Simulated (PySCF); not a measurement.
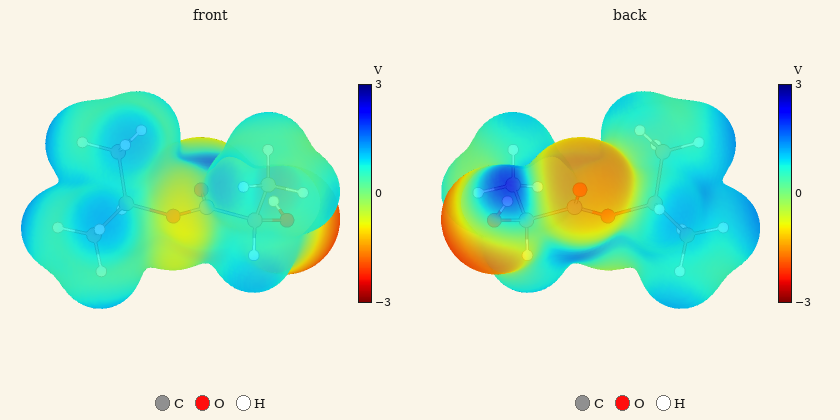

Figure 1: C6H12O3 (isopropyl lactate). The molecular electrostatic potential painted on the density surface at 0.004 e/bohr³, seen from the front and from behind; the colour scale runs from red (negative) to blue (positive).

Geometry: GFN2-xTB.

All numbers below come from PBE0/pcSseg-1, SCF density, gas phase, non-relativistic in PySCF 2.14.0.

```xyz
21

C    -2.7139   -0.4674   -0.0611
C    -1.5084    0.4531   -0.1704
C    -1.4515    1.4757    0.9590
O    -0.3384   -0.3893   -0.1180
C     0.7714    0.0604   -0.6744
O     0.8965    1.1141   -1.2503
C     1.9418   -0.8977   -0.4848
C     2.3629   -0.8466    0.9916
O     2.9875   -0.5335   -1.3413
H    -3.6284    0.1147   -0.1210
H    -2.6887   -0.9976    0.8871
H    -2.7044   -1.1960   -0.8671
H    -1.5034    0.9727   -1.1370
H    -1.3741    0.9676    1.9176
H    -0.5894    2.1264    0.8328
H    -2.3514    2.0839    0.9508
H     1.6271   -1.9159   -0.7423
H     2.6411    0.1694    1.2633
H     3.2222   -1.4944    1.1391
H     1.5432   -1.1783    1.6219
H     2.8493    0.3957   -1.5857
```

Question: Where is the surface potential most negative and most positive?

Answer: The most negative region (about −2.0 V) lies over O9, the most positive (about +1.9 V) over H21. O9 is a likely acceptor of a hydrogen bond.

Time and hardware: the PBE0/pcSseg-1 NMR shielding run behind this (21 atoms in its input) needed 47 s on one thread of Arm Neoverse V1, with a peak memory of 1 GiB. The host was shared, so the time is rough.
